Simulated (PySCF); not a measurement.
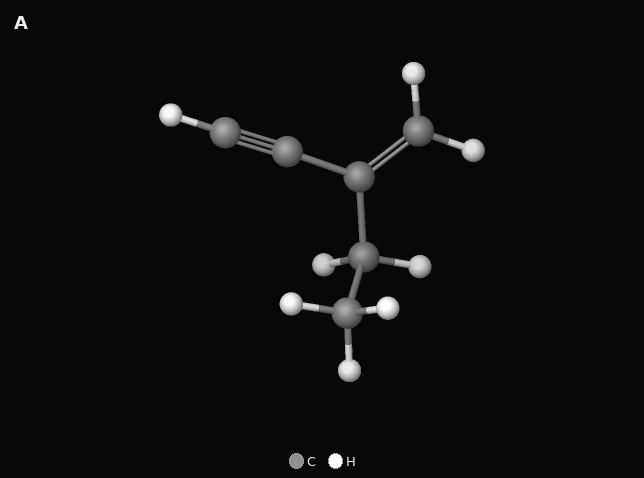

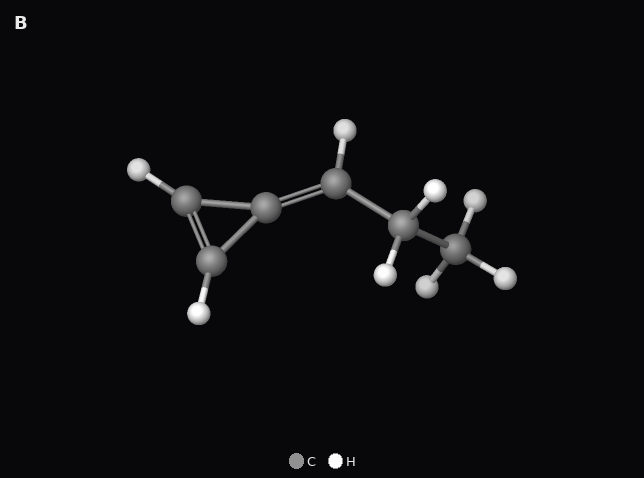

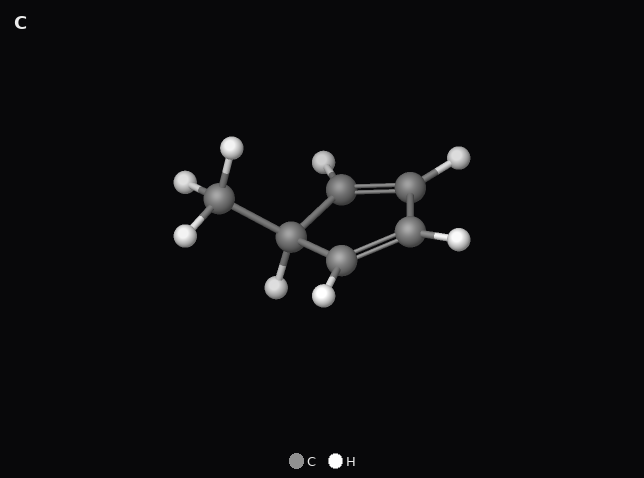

3 stationary structures of one formula. Geometries: PBE0-D3(BJ)/def2-SVP. Electronic energies: PBE0-D3(BJ)/def2-SVP (PySCF 2.14.0), without zero-point energy. No frequency run is at hand to confirm each as a minimum. Each is one conformer, not always the lowest.

Which is lowest in energy, and by how much?

C is lowest; A lies 1.645 eV above it, B lies 2.356 eV above it. A is `C#CC(=C)CC`, B is `CCC=C1C=C1`, C is `CC1C=CC=C1`.

Time and hardware: 3 timed runs behind this (PBE0-D3(BJ)/def2-SVP geometry optimisation; inputs of 14 atoms) took 25 to 30 s of wall time each, on one thread (processor not recorded).
